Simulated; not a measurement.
## Run report: BeGa, geometry relaxation

- system: BeGa (Pm-3m, 2 atoms in the cell)
- method: DFT, PBE, plane waves, PAW, no spin polarisation

The structure was made by swapping elements on the sites of another compound; it need not be a known phase. Figures and captions count atoms from 1; the log counts them from 0 in places.

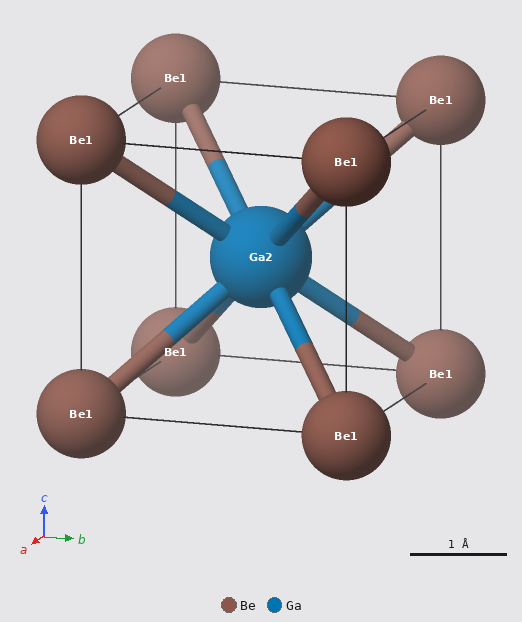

Figure 1. The input geometry (ball-and-stick view of the cell of the calculation, seen slightly off an axis; atoms are numbered from 1 in the order of the input). Near neighbours in the crystal (not all of them lie inside the picture): Be has 8 Ga at 2.56 Å; Ga has 8 Be at 2.56 Å.

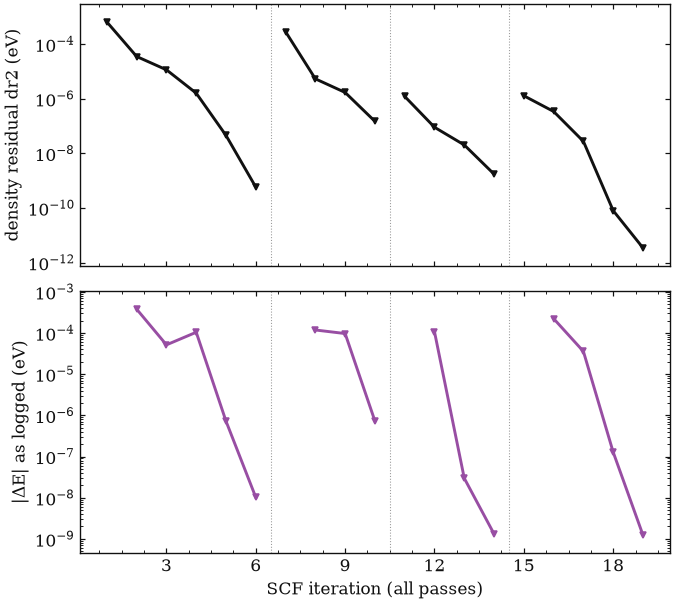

Figure 2. Convergence of the self-consistent field: density residual dr2 and size of the energy change against the SCF iteration. The dotted lines part the SCF passes of the relaxation: geometry steps, rejected trials and re-solves on a re-selected basis. The passes take 6, 4, 4 and 5 iterations.

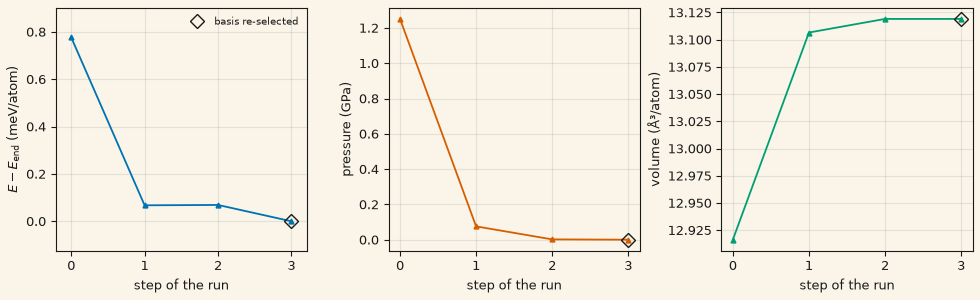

Figure 3. Progress of the relaxation, step by step (the first geometry is step 0 here and step 1 in the log).

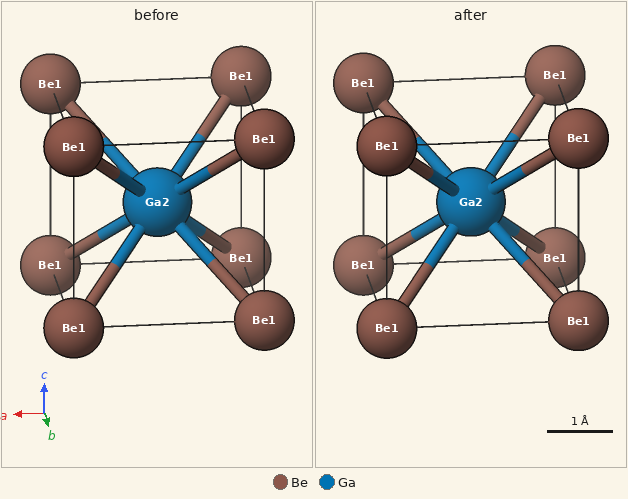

Figure 4. Before (left) and after (right) the relaxation, at one scale (ball-and-stick view of the cell of the calculation, seen at an oblique angle). No atom moves by more than 0.005 Å relative to the cell. The drawn cell changes as follows: a = b = c 2.956 → 2.972 Å (+0.5 %); the volume changes by +1.6 %. Among the contacts that change: Be1–Ga2 2.560 → 2.573 Å. The space group stays Pm-3m (No. 221). The energy falls by 0.7 meV per atom in 2 geometry steps. All forces vanish by symmetry, so only the cell relaxes. The pressure goes from 1.25 to 0.00 GPa. A last SCF at the same geometry on a re-selected plane-wave basis shifts the energy by −0.1 meV per atom. (Atoms are counted from 1 in the order of the input.)

The input that produced these results follows, with the program's output.

The input:
```yaml
crystal:
  lattice:
    - [2.9561238562, 0.0, 0.0]
    - [0.0, 2.9561238562, 0.0]
    - [0.0, 0.0, 2.9561238562]
  atoms:
    - { symbol: Be, position: [0.0, 0.0, 0.0] }
    - { symbol: Ga, position: [0.5, 0.5, 0.5] }
basis:
  ecutwfc: 420
kpoints:
  mp_grid: { grid: [18, 18, 18], shift: [0.5, 0.5, 0.5] }
hamiltonian:
  xc: pbe
scf:
  occupations: { method: gaussian, width: 0.1 }
output:
  forces: true
  eigenvalues: true
  stress: true
relax:
  adjacent_minimum: "off"
  f_tol: 0.01
  max_steps: 80
  cell: { stress_tol: 0.05 }
```

Launched with:
```bash
dft run input.yaml --threads 1 --pin off --max-ram 2560MiB --backend cpu --events-out ev --progress --plain --runs-dir out
```

Log:
```
Engine: dft, aarch64-unknown-linux-gnu
Pseudopotentials: kind: paw
Pseudopotential: Be, paw, valence charge 2, recommended cutoff 420 eV (normal), Be.paw
Pseudopotential: Ga, paw, valence charge 13, recommended cutoff 420 eV (normal), Ga.paw
Functional definition: PBE
  parameter kappa = 0.804
  parameter beta = 0.06672455060314922
  exchange = pbe_x(kappa = kappa, mu = beta*pi^2/3)
  correlation = pbe_c(beta = beta)
Crystal: 2 atoms, lattice volume = 25.833 Å³
Basis set: ecut = 420 eV, 485 PW (Γ), exchange–correlation on 40×40×40 points (8 copies of the dense FFT grid, shifted against one another)
Bands: 12, of which v1, the nominal top of the filled ones, is band 8 counted from 1 (7 counted from 0)
Symmetry: 48 space group operations
Space group: Pm-3m (ITA 221), of the structure as read, at distance tolerance 3.0e-5 Å
k-points: 165 of 5832
Non-local potential: Be, projectors of the file, l = 0: 2, l = 1: 2, l = 2: 1
Non-local potential: Ga, projectors of the file, l = 0: 2, l = 1: 2, l = 2: 3, l = 3: 1
PAW form: soft (Blöchl's): semilocal exchange-correlation on the pseudo side does not see the compensation charge
PAW one-centre angular grid: Be, 110 points (default); XC on 64 Gauss nodes
PAW one-centre angular grid: Ga, 590 points (default); XC on 64 Gauss nodes
Initial density: superposition of atomic densities (neutral atoms: chi_scale 0, normalization atom), corrected by the library's trained network
Initial wavefunctions: pseudopotential atomic-orbital guess
Functional: x = pbe(κ = 0.804, μ = 0.2195149727645171), c = pbe(β = 0.06672455060314922)
SCF iter   1: F=—  HF=-3874.918725 eV  |F-HF|=—  |Δ(HF+E_count)|=         —  Δρ=2.02e-3  dr2=6.43e-4  ethr=1.77e-3  ⟨swp⟩=5.1  Hψ=11687  notcnv=0
preconditioner: auto → none  [metal: Δε(μ)=0.056 eV  Ē_g=17.446 eV  σ=0.100 eV  W_gap=0.30  n_scr=6 (ndim 8)  ℏωp=28.3 eV  f_vac=0.000  D(μ)=0.95/eV (n_scr^D=6)  sad-step TF]
SCF iter   2: F=—  HF=-3874.918347 eV  |F-HF|=—  |Δ(HF+E_count)|=   3.78e-4  Δρ=6.33e-4  dr2=3.50e-5  ethr=4.29e-6  ⟨swp⟩=2.0  Hψ=4146  notcnv=0
SCF iter   3: F=—  HF=-3874.918296 eV  |F-HF|=—  |Δ(HF+E_count)|=   5.14e-5  Δρ=3.51e-4  dr2=1.14e-5  ethr=2.33e-7  ⟨swp⟩=2.0  Hψ=3090  notcnv=0
SCF iter   4: F=—  HF=-3874.918400 eV  |F-HF|=—  |Δ(HF+E_count)|=   1.04e-4  Δρ=1.04e-4  dr2=1.59e-6  ethr=7.60e-8  ⟨swp⟩=2.0  Hψ=3148  notcnv=0
iter 5 did not close the SCF: its close was put off for the readings that it lacked (scf_convergence_deferred on its scf_iter line)
SCF iter   5: F=-3874.918401 eV  HF=-3874.918401 eV  |F-HF|=3.67e-8  |Δ(HF+E_count)|=   7.21e-7  Δρ=1.69e-5  dr2=4.51e-8  ethr=1.06e-8  ⟨swp⟩=2.0  Hψ=3144  notcnv=0
SCF iter   6: F=-3874.918401 eV  HF=-3874.918401 eV  |F-HF|=1.40e-10  |Δ(HF+E_count)|=   1.02e-8  Δρ=2.26e-6  dr2=5.79e-10  ethr=3.00e-10  ⟨swp⟩=3.1  Hψ=7928  notcnv=0
SCF 1 converged in 6 iterations: F = -3874.918401 eV  dr2 = 5.79e-10
  greatest PAW one-centre occupation: 0.995 electrons in one spin orbital (limit 2), on the Ga atom at site 1 (counted from 0), in its partial waves of l = 2
relax step   1: F+E_penalty+E_count = -3874.91840099 eV  Δ(F+E_penalty+E_count) = +0.000e0 eV  max|allowed force component| = 4.363e-30 eV/Å  Δτ_max = 0.0000 Å  P = +1.251 GPa  Ω = 25.833 Å³  (6 SCF iters, dr2 threshold 1.00e-7 eV, accepted)
Crystal: 2 atoms, lattice volume = 26.213 Å³
Initial density: handed on by an earlier stage of this run
Initial wavefunctions: those handed on with the density
iter 1 solved again at ethr=1.73e-6 eV; its pass at ethr=3.10e-3 eV (dr2=2.60e-4 eV) is discarded
SCF iter   1: F=—  HF=-3874.919842 eV  |F-HF|=—  |Δ(HF+E_count)|=         —  Δρ=7.77e-4  dr2=2.83e-4  ethr=1.73e-6  ⟨swp⟩=2.1  Hψ=14274  notcnv=0
preconditioner: auto → none  [metal: Δε(μ)=0.013 eV  Ē_g=17.352 eV  σ=0.100 eV  W_gap=0.07  n_scr=6 (ndim 8)  ℏωp=28.1 eV  f_vac=0.000  D(μ)=0.92/eV (n_scr^D=6)]
SCF iter   2: F=—  HF=-3874.919724 eV  |F-HF|=—  |Δ(HF+E_count)|=   1.18e-4  Δρ=2.58e-4  dr2=5.33e-6  ethr=1.73e-6  ⟨swp⟩=2.3  Hψ=3109  notcnv=0
SCF iter   3: F=—  HF=-3874.919820 eV  |F-HF|=—  |Δ(HF+E_count)|=   9.67e-5  Δρ=8.31e-5  dr2=1.69e-6  ethr=1.33e-9  ⟨swp⟩=7.0  Hψ=12112  notcnv=0
SCF iter   4: F=-3874.919820 eV  HF=-3874.919820 eV  |F-HF|=9.75e-9  |Δ(HF+E_count)|=   7.27e-7  Δρ=3.38e-5  dr2=1.48e-7  ethr=1.33e-9  ⟨swp⟩=3.0  Hψ=8123  notcnv=0
SCF 2 converged in 4 iterations: F = -3874.919820 eV  dr2 = 1.48e-7
relax step   2: F+E_penalty+E_count = -3874.91981952 eV  Δ(F+E_penalty+E_count) = -1.419e-3 eV  max|allowed force component| = 5.916e-30 eV/Å  Δτ_max = 0.0000 Å  P = +0.076 GPa  Ω = 26.213 Å³  energy of the carried Pulay correction = -1.378e-4 eV  (4 SCF iters, dr2 threshold 2.00e-7 eV, accepted)
Crystal: 2 atoms, lattice volume = 26.238 Å³
iter 1 solved again at ethr=7.42e-9 eV; its pass at ethr=3.10e-3 eV (dr2=1.11e-6 eV) is discarded
SCF iter   1: F=—  HF=-3874.919710 eV  |F-HF|=—  |Δ(HF+E_count)|=         —  Δρ=6.59e-5  dr2=1.21e-6  ethr=7.42e-9  ⟨swp⟩=2.1  Hψ=13827  notcnv=0
preconditioner: auto → none  [metal: Δε(μ)=0.013 eV  Ē_g=17.324 eV  σ=0.100 eV  W_gap=0.07  n_scr=6 (ndim 8)  ℏωp=28.1 eV  f_vac=0.000  D(μ)=0.93/eV (n_scr^D=6)]
SCF iter   2: F=—  HF=-3874.919817 eV  |F-HF|=—  |Δ(HF+E_count)|=   1.07e-4  Δρ=3.29e-5  dr2=9.00e-8  ethr=7.42e-9  ⟨swp⟩=2.5  Hψ=3160  notcnv=0
SCF iter   3: F=—  HF=-3874.919817 eV  |F-HF|=—  |Δ(HF+E_count)|=   2.97e-8  Δρ=1.19e-5  dr2=2.02e-8  ethr=9.60e-11  ⟨swp⟩=4.2  Hψ=6523  notcnv=0
SCF iter   4: F=-3874.919817 eV  HF=-3874.919817 eV  |F-HF|=1.00e-10  |Δ(HF+E_count)|=   1.32e-9  Δρ=4.19e-6  dr2=1.73e-9  ethr=9.60e-11  ⟨swp⟩=4.0  Hψ=6407  notcnv=0
SCF 3 converged in 4 iterations: F = -3874.919817 eV  dr2 = 1.73e-9
relax step   3: F+E_penalty+E_count = -3874.91981664 eV  Δ(F+E_penalty+E_count) = +2.886e-6 eV  max|allowed force component| = 2.621e-30 eV/Å  Δτ_max = 0.0000 Å  P = +0.002 GPa  Ω = 26.238 Å³  energy of the carried Pulay correction = -1.468e-4 eV  (4 SCF iters, dr2 threshold 1.44e-8 eV, accepted)
Initial wavefunctions: pseudopotential atomic-orbital guess (no wavefunctions were taken with the density)
iter 1 solved again at ethr=6.56e-7 eV; its pass at ethr=3.10e-3 eV (dr2=9.84e-5 eV) is discarded
SCF iter   1: F=—  HF=-3874.919696 eV  |F-HF|=—  |Δ(HF+E_count)|=         —  Δρ=4.82e-4  dr2=1.28e-6  ethr=6.56e-7  ⟨swp⟩=2.3  Hψ=16236  notcnv=0
preconditioner: auto → none  [metal: Δε(μ)=0.013 eV  Ē_g=17.323 eV  σ=0.100 eV  W_gap=0.07  n_scr=6 (ndim 8)  ℏωp=28.1 eV  f_vac=0.000  D(μ)=0.93/eV (n_scr^D=6)]
SCF iter   2: F=—  HF=-3874.919919 eV  |F-HF|=—  |Δ(HF+E_count)|=   2.23e-4  Δρ=2.41e-4  dr2=3.40e-7  ethr=8.52e-9  ⟨swp⟩=1.4  Hψ=2137  notcnv=0
SCF iter   3: F=—  HF=-3874.919955 eV  |F-HF|=—  |Δ(HF+E_count)|=   3.57e-5  Δρ=2.01e-5  dr2=2.74e-8  ethr=2.26e-9  ⟨swp⟩=2.5  Hψ=3214  notcnv=0
SCF iter   4: F=—  HF=-3874.919955 eV  |F-HF|=—  |Δ(HF+E_count)|=   1.28e-7  Δρ=1.63e-6  dr2=7.98e-11  ethr=1.83e-10  ⟨swp⟩=2.0  Hψ=3191  notcnv=0
SCF iter   5: F=-3874.919955 eV  HF=-3874.919955 eV  |F-HF|=4.55e-12  |Δ(HF+E_count)|=   1.24e-9  Δρ=2.04e-7  dr2=3.45e-12  ethr=1.00e-12  ⟨swp⟩=5.0  Hψ=7523  notcnv=0
SCF 4 converged in 5 iterations: F = -3874.919955 eV  dr2 = 3.45e-12
relax step   4: F+E_penalty+E_count = -3874.91995481 eV  Δ(F+E_penalty+E_count) = -1.382e-4 eV  max|allowed force component| = 1.545e-30 eV/Å  Δτ_max = 0.0000 Å  P = +0.000 GPa  Ω = 26.238 Å³  stress off target by 4.58e-4 GPa  SCF on the basis re-selected at this cell (its energy is not comparable with the rows above)  (5 SCF iters)
basis re-selected at this cell: Δ(F+E_penalty+E_count) = -1.382e-4 eV, ΔP = -0.002 GPa vs the last step (what re-selecting the basis moved, of the pressure what is left beyond the Pulay correction that the steps carried, after the strain that the cell walked since its last selection, with what the two solves' SCF thresholds leave and, on support functions, any second-order correction that the steps lacked; it is no measure of the basis error at this ecutwfc). This SCF's stress stands 4.58e-4 GPa from its target on what of the cell is left free (relax.cell.stress_tol is 5.00e-2 GPa) and its largest allowed force component is 1.54e-30 eV/Å (relax.f_tol is 1.00e-2 eV/Å): within both
SCF converged after 5 iterations
Free energy (F): -3874.919955 eV
Harris-Foulkes:  -3874.919955 eV  (|F-HF|=4.55e-12)
Internal energy: -3874.915292 eV  (E = F + TS)
E sigma→0 (E₀):  -3874.917623 eV
Entropy (-TS):   -0.004663 eV (-2.332 meV/atom)
Fermi energy:    9.989877 eV
--- Per-component energies (eV) ---
  E_band       = -24.762031
  E_kinetic    = 133.765044
  E_local      = -1923.593743  (includes V_loc(G=0)·N_el)
  E_nonlocal   = 427.507339
  E_hartree    = 912.367086
  E_xc         = -88.541734
  E_vxc        = -78.351865  (∫ρ·V_xc dr)
  E_paw        = -2046.070373  (= ΣΔE_a)
  E_vpaw       = -408.822899  (= ΣTr[D̂ρ^β])
  E_aug_tail   = -0.000074  (compensation charges beyond the density's cutoff)
  E_ewald      = -1290.348837
  E_smearing   = -0.004663  (= −TS)
  E_closure    = -0.000000  (closes the sum)
  Σ components = -3874.919955   (vs F -3874.919955, Δ=0.00e0)
--- Forces (eV/Å), atoms counted from 1 ---
  atom   1  Be    -0.00000000    -0.00000000    -0.00000000
  atom   2  Ga    -0.00000000    -0.00000000    -0.00000000
  max |Σ_I F_I| component: 3.22e-30 eV/Å
--- Stress (GPa, compression-positive) ---
        0.000458      -0.000000       0.000000
       -0.000000       0.000458      -0.000000
        0.000000      -0.000000       0.000458
  P = ⅓ Tr σ = 0.0005 GPa (0.005 kbar)
--- Band table (eV; the first three rows and the last of 165) ---
  k-point 0: bands = ["-5.2124", "-5.2124", "-4.9522", "-4.9519", "-4.9519", "-1.7962", "12.2049", "12.2049", "12.2892", "17.3236", "17.3236", "17.6695"]
  k-point 1: bands = ["-5.2109", "-5.2006", "-4.9579", "-4.9576", "-4.9515", "-1.6986", "11.3218", "12.3150", "12.3814", "17.4170", "17.6145", "18.4347"]
  k-point 2: bands = ["-5.2080", "-5.1788", "-4.9687", "-4.9684", "-4.9505", "-1.5027", "10.0727", "12.5342", "12.5978", "17.6039", "17.6956", "19.8681"]
  k-point 164: bands = ["-5.1824", "-5.1819", "-5.1819", "-4.8397", "-4.8397", "8.8490", "9.7091", "9.7091", "10.0950", "10.6933", "10.6933", "11.3721"]
--- Relaxed structure (3 steps of the walk, 3 accepted, 1 SCFs on fresh bases) ---
  F+E_penalty+E_count = -3874.91995481 eV   max|allowed force component| = 1.545e-30 eV/Å   (the final SCF, on the basis selected at the relaxed cell)
  cell:  # Å, volume = 26.2381 Å³
    - [2.9715128627879364, -7.141990210436e-34, -3.3703774026776627e-34]
    - [-1.1956815071404087e-33, 2.9715128627879364, 1.6049416203226965e-35]
    - [-3.3703774026776627e-34, 1.6049416203226965e-35, 2.9715128627879364]
  atoms:
    - { symbol: Be, position: [3.5289862805355055e-35, -1.696628019488875e-37, -3.7033780670511115e-48] }
    - { symbol: Ga, position: [0.5, 0.5, 0.5] }
```

Trajectory as extended XYZ (Å, eV, eV/Å), 4 frames, from step=1 to step=4:
```
2
Lattice="2.9561 0.0000 0.0000 0.0000 2.9561 0.0000 0.0000 0.0000 2.9561" Properties=species:S:1:pos:R:3:forces:R:3 step=1 energy=-3874.91840 pressure_GPa=1.25
Be    0.0000    0.0000    0.0000    0.0000   0.0000   0.0000
Ga    1.4781    1.4781    1.4781    0.0000   0.0000   0.0000
2
Lattice="2.9706 0.0000 0.0000 0.0000 2.9706 0.0000 0.0000 0.0000 2.9706" Properties=species:S:1:pos:R:3:forces:R:3 step=2 energy=-3874.91982 pressure_GPa=0.08
Be    0.0000    0.0000    0.0000    0.0000   0.0000   0.0000
Ga    1.4853    1.4853    1.4853    0.0000   0.0000   0.0000
2
Lattice="2.9715 0.0000 0.0000 0.0000 2.9715 0.0000 0.0000 0.0000 2.9715" Properties=species:S:1:pos:R:3:forces:R:3 step=3 energy=-3874.91982 pressure_GPa=0.00
Be    0.0000    0.0000    0.0000    0.0000   0.0000   0.0000
Ga    1.4858    1.4858    1.4858    0.0000   0.0000   0.0000
2
Lattice="2.9715 0.0000 0.0000 0.0000 2.9715 0.0000 0.0000 0.0000 2.9715" Properties=species:S:1:pos:R:3:forces:R:3 step=4 energy=-3874.91995 pressure_GPa=0.00
Be    0.0000    0.0000    0.0000    0.0000   0.0000   0.0000
Ga    1.4858    1.4858    1.4858    0.0000   0.0000   0.0000
```

Results in brief:

| quantity | value |
| --- | --- |
| outcome | converged |
| space group (tolerance 0.01 Å) | Pm-3m (221) |
| electrons treated | 15 |
| free energy | −3874.9200 eV |
| Fermi energy | 9.990 eV |
| gap on the k-point mesh | none (metallic) |
| pressure | 0.00 GPa |
| final volume | 26.24 Å³ |
| largest force (length of the vector) at the end | under 0.001 eV/Å |
| final cell | a = 2.972 Å, b = 2.972 Å, c = 2.972 Å, α = 90.00°, β = 90.00°, γ = 90.00° |
| hardware | 1 thread of Arm Neoverse V2, 24 GiB of memory available, shared host |
| wall time | 12 s |
| peak memory | 0.34 GiB |

Notes:

Settings chosen away from the usual ones: kpoints.mp_grid.shift set to [0.5, 0.5, 0.5].
